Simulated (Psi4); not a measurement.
# C2H3B (SMILES BC#C): B3LYP/def2-SVPD (density fitting, sweep point 9)

Aim: energy and gradient of C2H3B. 

The calculation is run with Psi4 1.11.

## 1. The molecule

The species is C2H3B (6 atoms), typed as a singlet with charge 0. SMILES: `BC#C`. The coordinates come from a PBE0-D4/def2-TZVP relaxation.

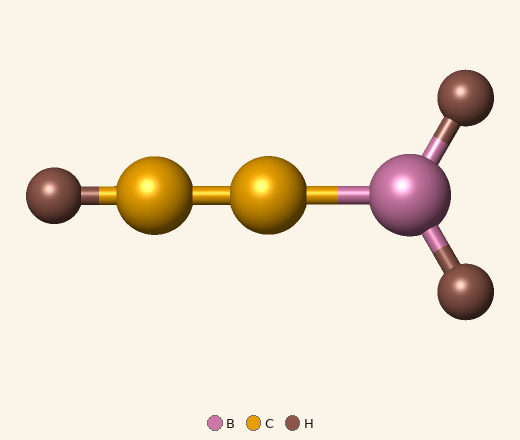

Viewed from a chosen angle; boron pink, carbon amber, hydrogen brown.

## 2. Energy and gradient at B3LYP/def2-SVPD (density fitting, sweep point 9)

File c2h3b.dat:

```
memory 1600 mb

molecule m {
  B     -0.830400     0.647300    -0.394300
  C      0.278600    -0.224100     0.117900
  C      1.172700    -0.926600     0.530500
  H     -1.756200     0.156700    -0.965700
  H     -0.783300     1.828200    -0.228600
  H      1.960800    -1.545600     0.894000
  units angstrom
  symmetry c1
}

set basis def2-SVPD
set scf_type df
set basis_guess true

result, w = gradient("b3lyp", return_wfn=True)
```

Command:

```sh
$ psi4 c2h3b.dat c2h3b.out -n 1
```

c2h3b.out:

```text
Psi4 1.11 release

gradient() will perform analytic gradient computation.

  //>>>>>>>>>>>>>>>>>>>>>>>>>>>>>>>>>>>//
  //    Guess SCF, def2-sv_p_ Basis    //
  //<<<<<<<<<<<<<<<<<<<<<<<<<<<<<<<<<<<//

   => Loading Basis Set <=

    Name: DEF2-SV_P_
    Role: ORBITAL
    Keyword: BASIS

         ---------------------------------------------------------
                           SCF Castup computation
         ---------------------------------------------------------
                                   SCF
                              RKS Reference
                        1 Threads,   1525 MiB Core
         ---------------------------------------------------------

  ==> Geometry <==

    Molecular point group: c1
    Full point group: C1

    Geometry (in Angstrom), charge = 0, multiplicity = 1:

       Center              X                  Y                   Z               Mass
    ------------   -----------------  -----------------  -----------------  -----------------
         B           -1.032600427909     0.811351616235    -0.476786239547    11.009305360000
         C            0.076399572091    -0.060048383765     0.035413760453    12.000000000000
         C            0.970499572091    -0.762548383765     0.448013760453    12.000000000000
         H           -1.958400427909     0.320751616235    -1.048186239547     1.007825032230
         H           -0.985500427909     1.992251616235    -0.311086239547     1.007825032230
         H            1.758599572091    -1.381548383765     0.811513760453     1.007825032230

  Running in c1 symmetry.

  Rotational constants: A =      7.80937  B =      0.30101  C =      0.28983 [cm^-1]
  Rotational constants: A = 234118.93046  B =   9023.92640  C =   8689.01539 [MHz]
  Nuclear repulsion =   46.738123143885240

  Charge       = 0
  Multiplicity = 1
  Electrons    = 20
  Nalpha       = 10
  Nbeta        = 10

  ==> Algorithm <==

[... 124 lines left out ...]
                           Total Energy        Delta E     RMS |[F,P]|
[... 3 lines left out ...]
   @DF-RKS iter   2:  -102.47498447707117    4.62516e-02   1.24924e-02 DIIS/ADIIS
[... 2 lines left out ...]
   @DF-RKS iter   5:  -102.70052573949168   -1.79822e-03   2.47903e-04 DIIS/ADIIS
[... 2 lines left out ...]
   @DF-RKS iter   8:  -102.70062762620172   -2.59038e-08   3.68537e-07 DIIS
[... 2 lines left out ...]
  Energy and wave function converged.
[... 34 lines left out ...]
    Nuclear Repulsion Energy =             46.7381231438852396
[... 2 lines left out ...]
    DFT Exchange-Correlation Energy =     -12.8776610599314107
[... 2 lines left out ...]
    Total Energy =                       -102.7006276265517926
[... 177 lines left out ...]
   @DF-RKS iter   0:  -102.70062762655655   -1.02701e+02   2.30582e-03
[... 2 lines left out ...]
   @DF-RKS iter   3:  -102.71197073107351   -5.21605e-05   6.11280e-05 DIIS
[... 2 lines left out ...]
   @DF-RKS iter   6:  -102.71198474070636   -2.24467e-08   1.74201e-07 DIIS
[... 2 lines left out ...]
  Energy and wave function converged.
[... 34 lines left out ...]
    Nuclear Repulsion Energy =             46.7381231438852396
[... 2 lines left out ...]
    DFT Exchange-Correlation Energy =     -12.8689711018618560
[... 2 lines left out ...]
    Total Energy =                       -102.7119847408471429
[... 16 lines left out ...]
 Dipole Z            :          0.1948034           -0.0588173            0.1359860
[... 38 lines left out ...]
  ==> DFJKGrad: Density-Fitted SCF Gradients <==

    Gradient:                    1
    J tasked:                  Yes
    K tasked:                  Yes
    wK tasked:                  No
    Integrals threads:           1
    Memory [MiB]:             1144
    Schwarz Cutoff:          1E-12
    Fitting Condition:       1E-10

   => Auxiliary Basis Set <=

  Basis Set: (DEF2-SVPD AUX)
    Blend: DEF2-UNIVERSAL-JKFIT
    Number of shells: 93
    Number of basis functions: 279
    Number of Cartesian functions: 327
    Spherical Harmonics?: true
    Max angular momentum: 4

  ==> DFT Potential <==

   => LibXC <=

    Version 7.1.2

   => Composite Functional: B3LYP <=

    B3LYP Hyb-GGA Exchange-Correlation Functional

    Deriv               =              1
    GGA                 =           TRUE
    Meta                =          FALSE

    Exchange Hybrid     =           TRUE
    MP2 Hybrid          =          FALSE

   => Exchange Functionals <=

    0.0800   Slater exchange
    0.7200         Becke 88

   => Exact (HF) Exchange <=

    0.2000               HF

   => Correlation Functionals <=

    0.1900   Vosko, Wilk & Nusair (VWN5_RPA)
    0.8100   Lee, Yang & Parr

   => LibXC Density Thresholds  <==

    XC_HYB_GGA_XC_B3LYP:  1.00E-15

   => Molecular Quadrature <=

    Radial Scheme          =       TREUTLER
    Pruning Scheme         =           NONE
    Nuclear Scheme         =       TREUTLER

    Blocking Scheme        =         OCTREE
    BS radius alpha        =              1
    Pruning alpha          =              1
    Radial Points          =             75
    Spherical Points       =            302
    Total Points           =         131599
    Total Blocks           =           1055
    Max Points             =            256
    Max Functions          =             84
    Weights Tolerance      =       1.00E-15

  -Total Gradient:
     Atom            X                  Y                   Z
    ------   -----------------  -----------------  -----------------
       1        0.000000614457     0.000025851947    -0.000015393345
       2        0.014232219750    -0.011182374331     0.006576149008
       3       -0.013734223629     0.010782361167    -0.006330950972
       4        0.003323374247     0.000972368114     0.001962641455
       5        0.000457584001    -0.003965582288    -0.000210268381
       6       -0.004285886095     0.003372339247    -0.001985114676

	total time  =          1 seconds =       0.02 minutes

    Psi4 run time: 0:00:07.34
```

It took 8.7 s on 1 thread of Intel Xeon Platinum 8488C (Sapphire Rapids), shared host; peak memory 0.54 GiB.

## 3. Results

Level: B3LYP/def2-SVPD (density fitting, sweep point 9).

| quantity | value |
| --- | --- |
| total energy | -102.71198 Eh |
| dipole moment | 1.01 D |
| HOMO energy | -7.89 eV |
| LUMO energy | -2.61 eV |
| HOMO–LUMO gap | 5.28 eV |
| largest force on an atom | 0.990 eV/Å |

The largest force is 0.99 eV/Å: the shape isn't a stationary point for this species at this level.
